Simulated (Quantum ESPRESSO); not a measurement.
# Electron bands of WS₂

A single layer of WS₂ with a hexagonal cell, 3.1 Å from its lowest to its highest nuclei; a = 3.187 Å in the plane. The bands below were calculated in Quantum ESPRESSO with the PBE functional and spin–orbit coupling (a plane-wave cutoff of 844 eV). Dots are the computed points. Zero is the top of the valence band.

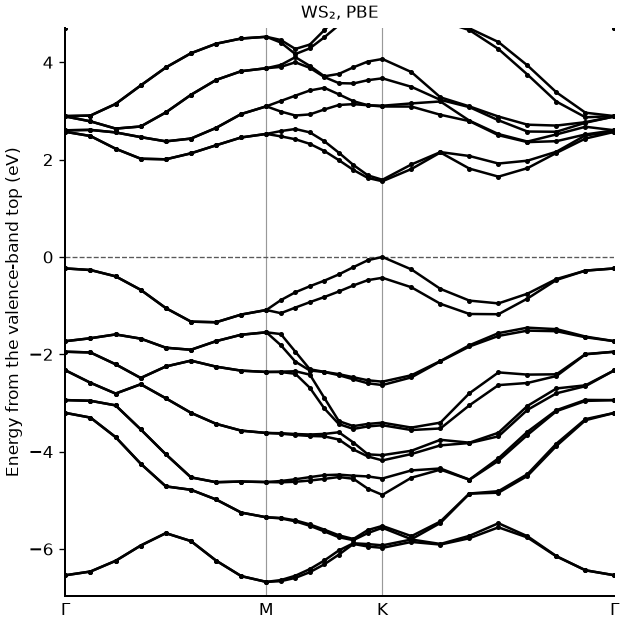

## Questions

1. Where on the path is the highest filled state?
2. Where does the lowest empty state lie?
3. Is the gap on this path direct, and how large is it?

## Answers

1. At K.
2. At K.
3. Direct, 1.56 eV.

PBE as a rule gives too small a gap, so the measured one is probably larger.

Wall times in the study that this comes from, which may hold more runs than are used here (Quantum ESPRESSO's pw.x, PBE, spin-orbit, WS2, 3 atoms, cutoff 62 Ry), all on 4 MPI ranks of Intel Xeon 6975P-C (Granite Rapids), shared host:

| run | k-mesh | wall time |
| --- | --- | --- |
| SCF | 12×12×1 | 88 s |
| bands at fixed density | – | 32 s |

Each time is that of one step. Some steps read the files of earlier runs, which need not all be listed here.

[This study's Quantum ESPRESSO runs used version 7.5.]
